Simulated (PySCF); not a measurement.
# Excited-state calculation of Si$_{3}$H$_{7}$F

System: Si$_{3}$H$_{7}$F.
Method: TDA PBE0/def2-TZVPP, vertical, gas phase, core orbitals frozen in the response (PySCF 2.14.0).

The geometry comes from this level: GFN2-xTB. It belongs to a series of runs on one base structure; here: PBE0/def2-TZVPP; 12 states, TDA.

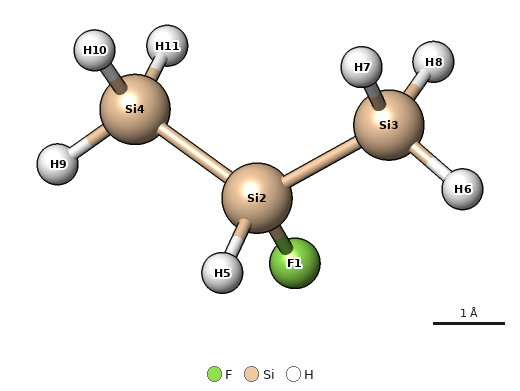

*The input geometry (ball-and-stick view, seen at a tilt; atoms are numbered from 1 in the order of the input).*

Bond lengths as drawn: F–Si 1.63 Å, H–Si 1.47 Å and Si–Si 2.32 Å.

The input:
```
{"job": {"kind": "uv", "xc": "PBE0", "basis": "def2-TZVPP", "nstates": 12, "ntriplets": 0, "tda": true}, "charge": 0, "multiplicity": 1}
F     -0.130663    -2.042349    -0.738030
Si     0.130489    -0.432465    -0.686690
Si    -1.940194     0.534340    -0.311469
Si     1.857202    -0.120333     0.824847
H      0.579541    -0.229105    -2.072534
H     -2.959476     0.212684    -1.314217
H     -1.805542     1.994767    -0.295777
H     -2.498136     0.148488     0.988736
H      3.098180    -0.826792     0.495324
H      2.190007     1.305707     0.905072
H      1.484015    -0.542272     2.178774
```

The first line tells a small driver script what to run in PySCF; the rest is the geometry in Å.

Command:
```bash
OMP_NUM_THREADS=1 python <driver script> task.json out
```

What the program printed:
```
coarse grid: 10304 points
cycle   1  E = -972.1202553046  dE = -9.578e-02  |g| = 5.654e-01  |ddm| = 2.435e+00
cycle   2  E = -972.0209118260  dE =  9.934e-02  |g| = 9.890e-01  |ddm| = 7.796e-01
cycle   3  E = -972.1729702986  dE = -1.521e-01  |g| = 3.811e-02  |ddm| = 5.283e-01
cycle   4  E = -972.1731636683  dE = -1.934e-04  |g| = 1.617e-02  |ddm| = 4.040e-02
cycle   5  E = -972.1732251316  dE = -6.146e-05  |g| = 3.450e-03  |ddm| = 1.841e-02
cycle   6  E = -972.1732287922  dE = -3.661e-06  |g| = 3.271e-04  |ddm| = 3.729e-03
final grid: 84992 points
cycle   7  E = -972.1739141022  dE = -2.271e-05  |g| = 2.250e-03  |ddm| = 2.014e-02
cycle   8  E = -972.1739134081  dE =  6.941e-07  |g| = 3.079e-03  |ddm| = 2.392e-03
cycle   9  E = -972.1739147677  dE = -1.360e-06  |g| = 3.138e-04  |ddm| = 1.499e-03
cycle  10  E = -972.1739147801  dE = -1.236e-08  |g| = 5.407e-05  |ddm| = 1.993e-04
cycle  11  E = -972.1739147806  dE = -5.323e-10  |g| = 1.860e-05  |ddm| = 6.350e-05
```

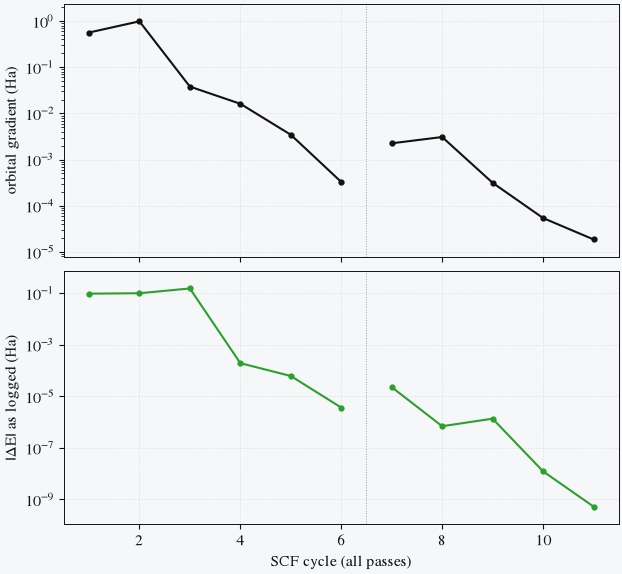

*Convergence of the self-consistent field: orbital gradient and size of the energy change against the SCF cycle. The dotted line marks the change from a coarse to the final integration grid.*

The first 6 cycles use a coarse grid, the final grid takes over at cycle 7, and the field converges after 11 cycles in all.

```
converged SCF energy = -972.1739147806

Static polarisability (au): isotropic 85.570, principal 70.222 78.063 108.424

Singlet excitations
state   eV       nm        f      main configurations
  1   5.7718    214.8   0.04679   H->L 0.91
  2   6.3209    196.1   0.01294   H-1->L 0.97
  3   6.6419    186.7   0.21105   H->L+1 0.85
  4   7.2007    172.2   0.00295   H-1->L+1 0.58, H->L+2 0.41
  5   7.5360    164.5   0.03918   H->L+3 0.53, H-3->L 0.24, H-2->L 0.21
  6   7.5799    163.6   0.05102   H->L+2 0.49, H-1->L+1 0.35
  7   7.6230    162.6   0.00304   H-3->L 0.67, H-2->L 0.18, H->L+3 0.09
  8   7.7205    160.6   0.00779   H-4->L 0.72, H-5->L 0.19
  9   7.8616    157.7   0.07999   H-2->L 0.42, H-1->L+2 0.25, H->L+3 0.22
 10   7.8869    157.2   0.01992   H-5->L 0.68, H-4->L 0.14
 11   8.0441    154.1   0.46658   H-1->L+2 0.57, H-3->L+1 0.16, H-2->L 0.09
 12   8.2435    150.4   0.01115   H-1->L+3 0.63, H-4->L+1 0.19, H->L+4 0.10
```

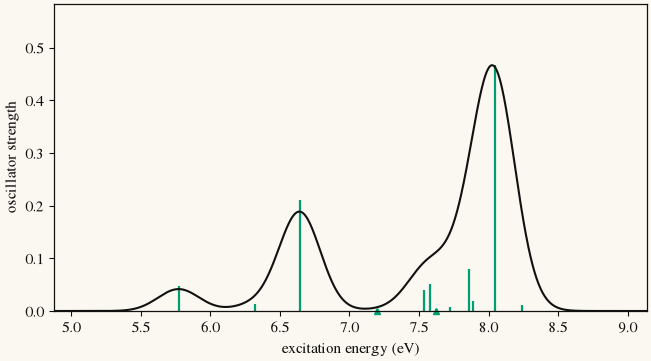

*Computed excitations as sticks (degenerate states added up, dark ones marked on the axis), with a Gaussian envelope of 0.35 eV full width at half maximum, scaled to the tallest.*

Of the 12 states the lowest lies at 5.77 eV (f = 0.047); the strongest line is at 8.04 eV, or 154 nm (f = 0.467).

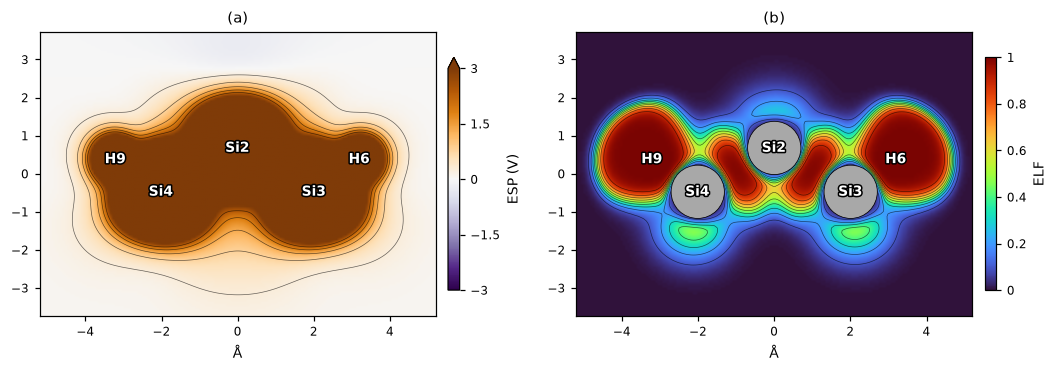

*(a) electrostatic potential; (b) electron localisation function on the plane of atoms Si2, Si4 and H9. Grey discs, where drawn, cover atomic cores.*

The plane passes through Si and H nuclei. Si–Si (2.32 Å): the ELF peaks at about 1 between the atoms, which marks localised, shared-pair bonding. Si–H (1.47 Å): the ELF climbs to about 1 towards the hydrogen, as it does in any bond to H. The potential has no marked negative region in this plane.

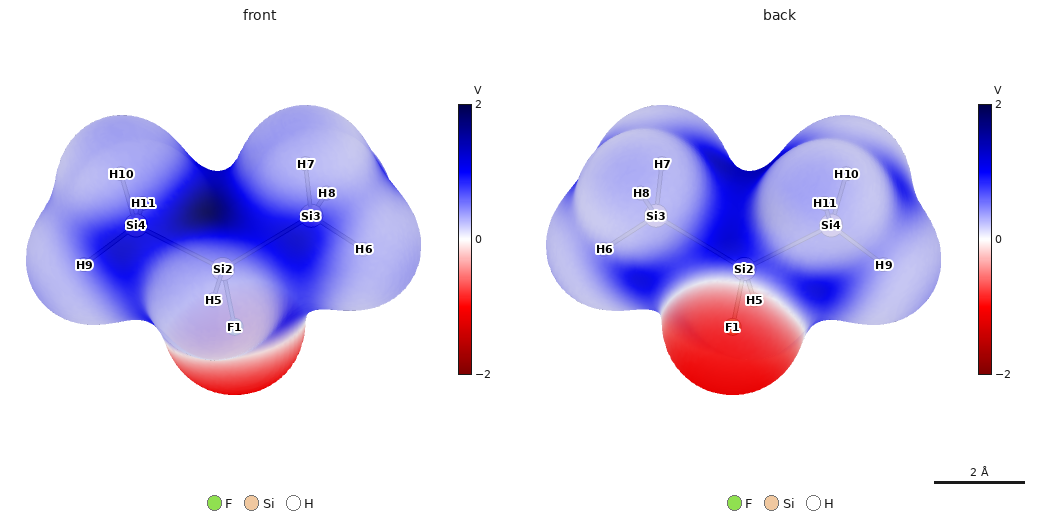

*The molecular electrostatic potential painted on the density surface at 0.002 e/bohr³, seen at a tilt and from behind; red is negative and blue positive.*

A positive charge is drawn to the negative regions and a negative charge to the positive ones. Its dipole moment is 1.36 D.

Summary:

```csv
quantity,value
outcome,converged
total energy,−972.173915 hartree
HOMO,−8.26 eV
LUMO,−1.25 eV
dipole moment,1.36 D
mean polarisability,85.57 a.u.
lowest excitation,5.77 eV
hardware,"1 CPU thread, shared host"
wall time,61 s
peak memory,0.85 GiB
```

Remarks:

Settings chosen away from the usual ones: PBE0/def2-TZVPP; 12 states, TDA.
